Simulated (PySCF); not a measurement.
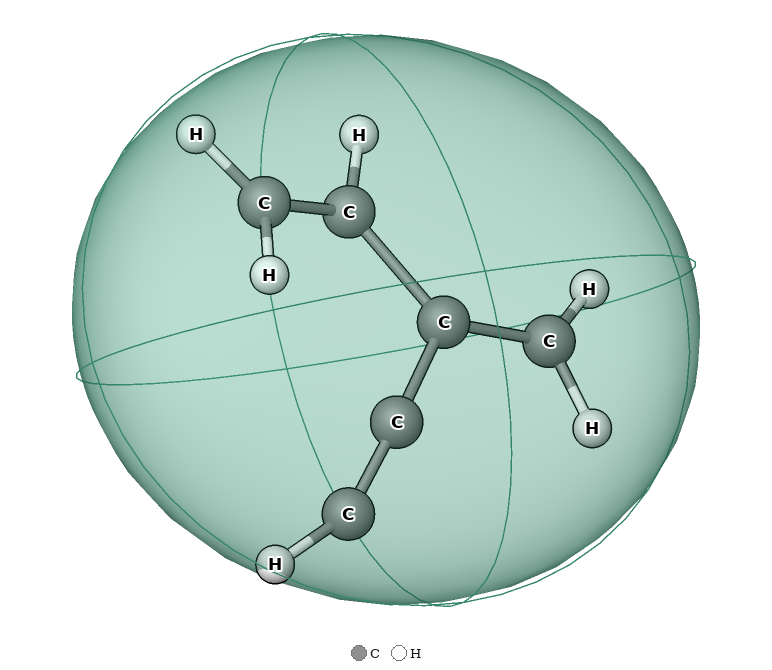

The ellipsoid shows the static dipole polarisability: its half-axes are proportional to the principal values. Geometry: a frame of a GFN2-xTB molecular-dynamics simulation, not a minimum. Level of theory: PBE0/def2-SVPD (PySCF 2.14.0).

**How large and how anisotropic is the polarisability?**

Principal values 44.9, 76.5, 97.3 bohr³; mean 72.9 bohr³ (10.80 Å³); anisotropy 45.7 bohr³, so the longest axis is 2.17 times the shortest.

Timing: the TDDFT PBE0/def2-SVPD run behind this (12 atoms in its input) took 36 s of wall time on one thread (processor not recorded).
